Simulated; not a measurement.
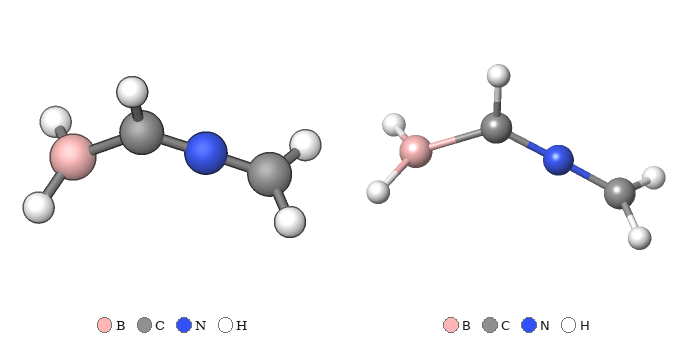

Source: calculation with the program.

Both panels show the same species.

Charge +1, singlet.

Question: What is the molecular formula?

Answer: C2H5BN(+), 9 atoms: 2 carbon, 5 hydrogen, 1 boron and 1 nitrogen.

Question: Which point group does it belong to?

Answer: Cs.

Question: How many atoms are distinct by symmetry?

Answer: 7: 1 B, 1 C, 1 N, 1 C, 2 H, 2 H, 1 H.

Question: Count the bonded pairs by element.

Answer: 3 C–H, 2 C–N, 2 B–H, 1 C–B. Sticks follow a distance rule.

The run behind this (9 atoms in its input) took 14 s of wall time on 2 threads of Intel Xeon 6975P-C. The host was shared, and the program was a development build.
